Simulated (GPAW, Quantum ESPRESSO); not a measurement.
# B K-edge XANES of MgB2 (P6/mmm), part 3 of 5

Aim: the B K edge of MgB2 (P6/mmm) by two routes, a Lanczos recursion (XSpectra) and a sum over empty bands (GPAW), to see which features are robust.

Quantum ESPRESSO 7.5 and GPAW 26.7.0; core-hole supercells, plane-wave PAW PBE.

So far. Step 2 (Ground state of the crystal (Quantum ESPRESSO)): The mesh shows no gap, so the system is treated as a metal and the core electron is put at the Fermi level (neutral cell). Step 3 (Spectrum without a core hole, B atom 2 (Quantum …): Main maxima below 24 eV (height): 0.4 eV (0.42), 8.6 eV (1.06), 10.8 eV (1.25), 13.2 eV (1.46), 16.7 eV (2.04), 17.8 eV (1.88) and 22.2 eV (1.15). A K edge sees empty p states on the absorber.

### Step 8. Spectrum with XCH, B atom 2 (Quantum ESPRESSO)

Level of this step: X-ray absorption near-edge structure, plane-wave PAW PBE, one-electron final states by a Lanczos continued fraction (Quantum ESPRESSO).

The Lanczos recursion gives the spectrum without computing empty bands; each polarisation needs a run of its own on the full k mesh. xe0 is set between filled and empty states, and states below it are cut, here at the Fermi level, which holds the excited electron. The file of filecore holds the core orbital, taken from the hole-free data set.

xspectra.in

```
&input_xspectra
   calculation='xanes_dipole', edge='K'
   prefix='x', outdir='tmp', xiabs=2, xe0=8.9825
   xonly_plot=.false., x_save_file='xanes.sav'
   xniter=3000, xcheck_conv=20, xerror=0.005
   xcoordcrys=.false., xepsilon(1)=1, xepsilon(2)=0, xepsilon(3)=0
/
&plot
   xnepoint=413, xemin=-10, xemax=45, terminator=.true., cut_occ_states=.true.
   xgamma=0.4
/
&pseudos
   filecore='../B.wfc'
/
&cut_occ
   cut_desmooth=0.1, cut_stepl=0.05, cut_stepu=0.05, cut_ierror=1e-5
/
5 5 5 0 0 0
```

xspectra_1.in, as its differences from xspectra.in of step 8:

```diff
@@ -5,3 +5,3 @@
    xniter=3000, xcheck_conv=20, xerror=0.005
-   xcoordcrys=.false., xepsilon(1)=1, xepsilon(2)=0, xepsilon(3)=0
+   xcoordcrys=.false., xepsilon(1)=0, xepsilon(2)=0, xepsilon(3)=1
 /
```

The run is started by

```sh
$ OMP_NUM_THREADS=1 mpirun --oversubscribe --bind-to none -np 4 xspectra.x -nk 4 -in xspectra.in > xspectra.out
```

Numbers of over 12 decimals in the logs are rounded to 6 here.

What it wrote:

```text
     [... banner and references ...]
Reading input_file

     calculation: xanes_dipole

     xepsilon  [cartesian coordinates]:   1.000000   0.000000   0.000000

     xonly_plot: FALSE
        => complete calculation: Lanczos + spectrum plot

     filecore (core-wavefunction file): ../B.wfc

     main plot parameters:
        cut_occ_states: TRUE
        gamma_mode:  constant
        -> using xgamma [eV]:  0.40
        xemin [eV]: -10.00
        xemax [eV]:  45.00
        xnepoint:  413
        xe0 [eV]:   8.982500 (energy zero read in input file)

     WARNING: variable ef_r is obsolete

                      Reading SCF save directory: x.save

     tmp/x.save/

     Exchange-correlation= PBE
                           (   1   4   3   4   0   0   0)

     G-vector sticks info

     negative rho (up, down):  5.982E-03 0.000E+00

                           Getting the Fermi energy

     From SCF save directory:
        ehomo [eV]:    9.3302 (highest occupied level)
        elumo [eV]:    9.3507 (lowest occupied level)
        ef    [eV]:    9.3302

     -> ef (in eV) will be written in x_save_file

                           Energy zero of the spectrum

     -> ef will NOT be used as energy zero of the spectrum
       (because xe0 read in input file)

     G-vector sticks info

     bravais-lattice index     =            0
     lattice parameter (alat)  =      12.0947  a.u.
     unit-cell volume          =    1763.5701 (a.u.)^3
     number of atoms/cell      =           27
     number of atomic types    =            3
     number of electrons       =       145.00
     number of Kohn-Sham states=           90
     kinetic-energy cutoff     =      58.0000  Ry
     charge density cutoff     =     430.0000  Ry
     Exchange-correlation= PBE
                           (   1   4   3   4   0   0   0)

     celldm(1)=  12.094720  celldm(2)=   0.000000  celldm(3)=   0.000000
     celldm(4)=   0.000000  celldm(5)=   0.000000  celldm(6)=   0.000000

     crystal axes: (cart. coord. in units of alat)
               a(1) = (  -0.723019   0.417435  -0.550447 )
               a(2) = (  -0.723019  -0.417435   0.550447 )
               a(3) = (   0.000000   0.834870   0.550447 )

     reciprocal axes: (cart. coord. in units 2 pi/alat)
               b(1) = ( -0.691545  0.399264 -0.605568 )
               b(2) = ( -0.691545 -0.399264  0.605568 )
               b(3) = (  0.000000  0.798528  0.605568 )

     PseudoPot. #1 for Mg:     Pseudo is Projector augmented-wave + core cor, Zval = 10.0

     ../pp/B.pbe-n-kjpaw-1sch.UPF
     Pseudo is Projector augmented-wave + core cor, Zval =  4.0
     Shape of augmentation charge: PSQ
     Using radial grid of 1059 points,  4 beta functions with:
                l(1) =   0
                l(2) =   0
                l(3) =   1
                l(4) =   1
     Q(r) pseudized with 0 coefficients

     ../pp/B.pbe-n-kjpaw.UPF
     Pseudo is Projector augmented-wave + core cor, Zval =  3.0
     Shape of augmentation charge: PSQ
     Using radial grid of 1059 points,  4 beta functions with:
                l(1) =   0
                l(2) =   0
                l(3) =   1
                l(4) =   1
     Q(r) pseudized with 0 coefficients

     atomic species   valence    mass     pseudopotential
     Mg               10.00     1.00000     Mg( 1.00)
     B0                4.00     1.00000     B ( 1.00)
     B                 3.00     1.00000     B ( 1.00)

      6 Sym. Ops. (no inversion) found

   Cartesian axes

     site n.     atom                  positions (alat units)
         1        Mg     tau(   1) = (   0.0000000   0.0000000   0.0000000  )
         2        Mg     tau(   2) = (  -0.4820124   0.0000000   0.0000000  )
         3        Mg     tau(   3) = (  -0.2410062   0.4174350  -0.0000000  )
         4        Mg     tau(   4) = (  -0.9640248  -0.0000000   0.0000000  )
         5        Mg     tau(   5) = (  -0.4820124  -0.0000000   0.5504472  )
         6        Mg     tau(   6) = (  -0.7230186   0.4174350  -0.0000000  )
[...]
25        B      tau(  25) = (  -0.9640248   0.2782900  -0.2752236  )
        26        B      tau(  26) = (  -0.4820124   0.2782900  -0.2752236  )
        27        B      tau(  27) = (  -0.7230186  -0.1391450   0.2752236  )

     number of k points=   125  Marzari-Vanderbilt smearing, width (Ry)=  0.0150

     Number of k-points >= 100: set verbosity='high' to print them.

     Dense  grid:   265453 G-vectors     FFT dimensions: (  81,  81,  81)

     Smooth grid:   105351 G-vectors     FFT dimensions: (  60,  60,  60)

     The potential is recalculated from file :
     tmp/x.save/charge-density

     negative rho (up, down):  5.982E-03 0.000E+00
     Starting wfcs are  117 atomic wfcs
     Checking if some PAW data can be deallocated...

               Reading core wavefunction file for the absorbing atom

     ../B.wfc successfully read

                              Attributing the PAW radii
                     for the absorbing atom [units: Bohr radius]

        PAW proj 1: r_paw(l= 0)= 1.80  (1.5*r_cut)
        PAW proj 2: r_paw(l= 0)= 1.80  (1.5*r_cut)
        PAW proj 3: r_paw(l= 1)= 2.10  (1.5*r_cut)
        PAW proj 4: r_paw(l= 1)= 2.10  (1.5*r_cut)

        NB: The calculation will not necessary use all these r_paw values.
            - For a edge in the electric-dipole approximation,
              only the r_paw(l=1) values are used.
            - For a K edge in the electric-quadrupole approximation,
              only the r_paw(l=2) values are used.

            - For a L2 or L3 edge in the electric-quadrupole approximation,

              all projectors (s, p and d) are used.

                          Starting XANES calculation
                     in the electric dipole approximation

     Method of calculation based on the Lanczos recursion algorithm
        - STEP 1: Construction of a kpoint-dependent Lanczos basis,
          in which the Hamiltonian is tridiagonal (each 'iter'
          corresponds to the calculation of one more Lanczos vector)
        - STEP 2: Calculation of the cross-section as a continued fraction
          averaged over the k-points.

     ... Begin STEP 1 ...

        Radial transition matrix element(s) used in the calculation of the
        initial vector of the Lanczos basis (|tilde{phi}_abs> normalized)
        | For PAW proj. (l=1) #1: radial matrix element =   0.293845546
        | For PAW proj. (l=1) #2: radial matrix element =   0.367512525

NB: the    32 k-point are not all listed below because npool=  4
        |-------------------------------------------------------------
        ! k-point #     1:  ( 0.0000,  0.0000,  0.0000),  0.0160,   1
        |-------------------------------------------------------------
 okvan= T
        |   Norm of the initial Lanczos vector: 0.20708120E+00
        |   Estimated error at iter     20:   1.00585645
        |   Estimated error at iter     40:   1.46520093
        |   Estimated error at iter     60:   1.34858523
        |   Estimated error at iter     80:   1.14095655
        |   Estimated error at iter    100:   0.77075077
[...]
!   => CONVERGED at iter    580 with error=  0.00245467
        |-------------------------------------------------------------
        ! k-point #     2:  ( 0.0000,  0.1597,  0.1211),  0.0160,   1
        |-------------------------------------------------------------
 okvan= T
        |   Norm of the initial Lanczos vector: 0.20708264E+00
[...]
!   => CONVERGED at iter    860 with error=  0.00424794
        |-------------------------------------------------------------
     [... 29 further k-points ...]
        ! k-point #    32:  (-0.2766,  0.1597,  0.1211),  0.0160,   1
        |-------------------------------------------------------------
 okvan= T
        |   Norm of the initial Lanczos vector: 0.20708408E+00
[...]
|   Estimated error at iter   1020:   0.00686119
        |   Estimated error at iter   1040:   0.00796541
        |   Estimated error at iter   1060:   0.00652549
        !   => CONVERGED at iter   1080 with error=  0.00443679

     Results of STEP 1 successfully written in x_save_file
     x_save_file name:
     ->  xanes.sav
     x_save_file version:  2

     ... End STEP 1 ...

     ... Begin STEP 2 ...

     The spectrum is calculated using the following parameters:
        xe0 [eV]:    8.9825
        the occupied states are elimintate from the spectrum
        xemin [eV]: -10.00
        xemax [eV]:  45.00
        xnepoint:  413
        constant broadening parameter [eV]:    0.400
        Core level energy [eV]:  -188.0
         (from electron binding energy of neutral atoms in X-ray data booklet)

     Cross-section successfully written in xanes.dat

     ... End STEP 2 ...

                                END JOB XSpectra
```

The job ended after 20 min (4 MPI ranks of Arm Neoverse V1, shared host; peak memory 0.23 GiB).

The B K spectrum, B atom 2, excited-electron core hole (neutral cell) (energy from the energy zero of the input (xe0, at the border of filled and empty states); intensity scaled to a mean of 1 over the first 20 eV; the points at xe0, where the cut of filled states can leave a spike, are interpolated; polarised curves are means over the symmetry-equivalent atoms):

```csv
E (eV),isotropic,ε ⊥ c,ε ∥ c
-2.0,0.04,0.03,0.06
-0.5,0.13,0.08,0.25
1.0,0.35,0.11,0.83
2.5,0.46,0.13,1.10
4.0,0.61,0.37,1.10
5.5,1.27,1.33,1.14
7.0,1.48,1.58,1.29
8.5,1.24,1.29,1.13
10.0,1.27,1.35,1.10
11.5,1.31,1.39,1.16
13.0,1.47,1.79,0.85
14.5,1.18,1.54,0.46
16.0,1.27,1.44,0.92
17.5,0.79,0.95,0.48
19.0,0.48,0.44,0.55
20.5,0.67,0.42,1.15
22.0,0.71,0.51,1.10
23.5,0.47,0.40,0.62
25.0,0.35,0.39,0.26
26.5,0.31,0.34,0.24
28.0,0.42,0.46,0.33
29.5,0.61,0.69,0.45
31.0,0.43,0.45,0.39
```

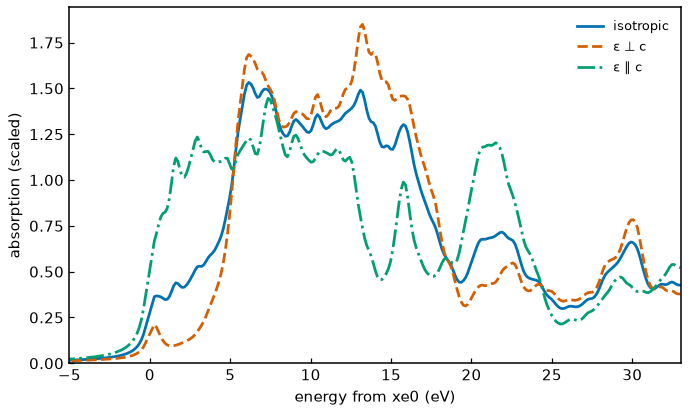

The B K edge, B atom 2, excited-electron core hole (neutral cell): main maxima at 6.2, 7.2 and 13.1 eV.

Main maxima below 24 eV (height): 6.2 eV (1.53), 7.2 eV (1.50), 9.1 eV (1.33), 10.4 eV (1.36), 13.1 eV (1.49) and 15.8 eV (1.30). 

The total-energy difference is 192.03 eV. One term is added: -5.59 eV, since the hole is spin-paired here and a spin-polarised one costs that much less in the free atom (computed apart). The photon energy is then 186.44 eV. The functional leaves an error of a few eV in such absolute values.

### Step 9. Another broadening

The final state's lifetime shortens with energy, so measured features broaden above the edge; the saved Lanczos coefficients are redrawn with a width that grows.

xspectra_plot.in

```
&input_xspectra
   calculation='xanes_dipole', edge='K'
   prefix='x', outdir='tmp', xiabs=2, xe0=8.9825
   xonly_plot=.true., x_save_file='xanes.sav'
   xniter=3000, xcheck_conv=20, xerror=0.005
   xcoordcrys=.false., xepsilon(1)=1, xepsilon(2)=0, xepsilon(3)=0
/
&plot
   xnepoint=413, xemin=-10, xemax=45, terminator=.true., cut_occ_states=.true.
   gamma_mode='variable', gamma_energy(1)=4, gamma_energy(2)=25, gamma_value(1)=0.3, gamma_value(2)=2.5
/
&pseudos
   filecore='../B.wfc'
/
&cut_occ
   cut_desmooth=0.1, cut_stepl=0.05, cut_stepu=0.05, cut_ierror=1e-5
/
5 5 5 0 0 0
```

The run is started by

```sh
$ OMP_NUM_THREADS=1 xspectra.x -in xspectra_plot.in > xspectra_plot.out
```

What it wrote:

```text
     [... banner and references ...]
Reading input_file
     -------------------------------------------------------------------------

     calculation: xanes_dipole

     xonly_plot: TRUE
        => only the spectrum plot

     main plot parameters:
        cut_occ_states: TRUE
        gamma_mode:  variable
        -> first, constant up to point ( 4.00, 0.30) [eV]
        -> then, linear up to point (25.00, 2.50) [eV]
        -> finally, constant up to xemax
        xemin [eV]: -10.00
        xemax [eV]:  45.00
        xnepoint:  413
[...]
xemin [eV]: -10.00
        xemax [eV]:  45.00
        xnepoint:  413
        energy-dependent broadening parameter:
         -> first, constant up to point ( 4.00, 0.30) [eV]
         -> then, linear up to point (25.00, 2.50) [eV]
         -> finally, constant up to xemax
        Core level energy [eV]:  -188.0
         (from electron binding energy of neutral atoms in X-ray data booklet)

     Cross-section successfully written in xanes.dat

     -------------------------------------------------------------------------
                                END JOB XSpectra
     -------------------------------------------------------------------------
[key lines of the parts left out:]
Fermi level [eV]:   9.3302
```

Run time: 6.5 s. Hardware: 1 MPI rank; peak memory 0.05 GiB.

With a Lorentzian half width 0.3 eV up to 4 eV, rising linearly to 2.5 eV at 25 eV, the maxima are 0.3 eV (0.40), 1.6 eV (0.48) and 6.2 eV (1.50).

### Step 10. Ground state of the crystal (GPAW)

The second program starts from its own ground state, on the same cell and functional.

scf.py

```python
import numpy as np
from ase import Atoms
from ase.parallel import parprint, paropen
from gpaw import GPAW, PW, FermiDirac, Mixer, MixerDif, setup_paths
from gpaw.test import gen
setup_paths.insert(0, '.')
gen('B', name='nch1s', xcname='PBE', corehole=(1, 0, 0), write_xml=True)
from gpaw.mpi import world
world.barrier()

atoms = Atoms('MgB2',
    cell=[[3.085, 0, 0],
     [-1.5425, 2.67168837, 0],
     [0, 0, 3.523]],
    scaled_positions=[[0, 0, 0],
     [0.66666667, 0.33333333, 0.5],
     [0.33333333, 0.66666667, 0.5]],
    pbc=True)
atoms.calc = calc = GPAW(legacy_gpaw=True, mode=PW(500, force_complex_dtype=True), xc='PBE', setups={1: 'nch1s'},
    kpts={'size': (9, 9, 7), 'gamma': True}, occupations=FermiDirac(0.05),
    charge=0, mixer=Mixer(0.1, 5, 50), maxiter=150,
    convergence={'density': 0.0001, 'eigenstates': 1e-6}, txt='scf.txt')
energy = atoms.get_potential_energy() + calc.get_reference_energy()
ef = calc.get_fermi_level()
out = dict(energy=energy, fermi=ef, forces=atoms.get_forces().tolist())
parprint(f'all-electron energy {energy:.4f} eV, Fermi level {ef:.4f} eV')
ev = np.array([[calc.get_eigenvalues(k, s) for k in range(len(calc.get_ibz_k_points()))] for s in range(calc.get_number_of_spins())])
out['homo'], out['lumo'], out['counts'] = ev[ev < ef].max(), ev[ev > ef].min(), sorted(set((ev < ef).sum((0, 2)).tolist()))
out['filled'] = (ev[:, 0] < ef).sum(1).tolist()
import json
with paropen('out.json', 'w') as f:
    json.dump(out, f)
```

The run is started by

```sh
$ OMP_NUM_THREADS=1 mpirun -n 4 gpaw python scf.py
```

What it wrote:

```text
Input parameters:
  convergence: {density: 0.0001,
                eigenstates: 1e-06}
  kpts: {gamma: True,
         size: (9, 9, 7)}
  maxiter: 150
  mixer: {backend: pulay,
          beta: 0.1,
          method: separate,
          nmaxold: 5,
          weight: 50}
  mode: {ecut: 500.0,
         force_complex_dtype: True,
         name: pw}
  occupations: {fixmagmom: False,
                name: fermi-dirac,
[...]
--------------------------------
2s(2) :    -0.347030     1.005232
*s    :     0.652970
2p(1) :    -0.132526     0.982729
*p    :     0.867474
*d    :     0.000000
--------------------------------

Diagonalizing with gridspacing h=0.050

state   all-electron     PAW
-------------------------------
2s:      -0.347030    -0.347449
2p:      -0.132526    -0.132867
*d:                    0.040435
*f:                    0.071313
-------------------------------
all-electron energy -6804.0229 eV, Fermi level 7.2333 eV
[key lines of the parts left out:]
Converged after 11 iterations.
Dipole moment: (-0.000005, 0.000003, -0.000000) |e|*Ang
Free energy:    -15.401249
Fermi level: 7.23334
```

The mesh shows no gap, so the system is treated as a metal and the core electron is put at the Fermi level (neutral cell).

(Continued in part 4 of 5.)

[Banner, clock and machine lines of the logs are left out without a mark of their own.]

[Logs are printed without paths, hosts, clocks, repeated set-up lines and the standing remarks that a program may print on its own settings, such as how far it seeks lower states.]

[Hosts, paths, dates, database ids (printed as entryN), source tags and the programs' standing remarks are cut or masked in the printed files.]

[Lists of maxima count a maximum above −3 eV only where it reaches 4 % of the highest in the window and stands out from its surroundings by 2 % of it (1.5 % where it reaches 55 %); shoulders and weaker maxima are passed over, and of the rest the first, up to two pre-edge ones and the few strongest are named.]
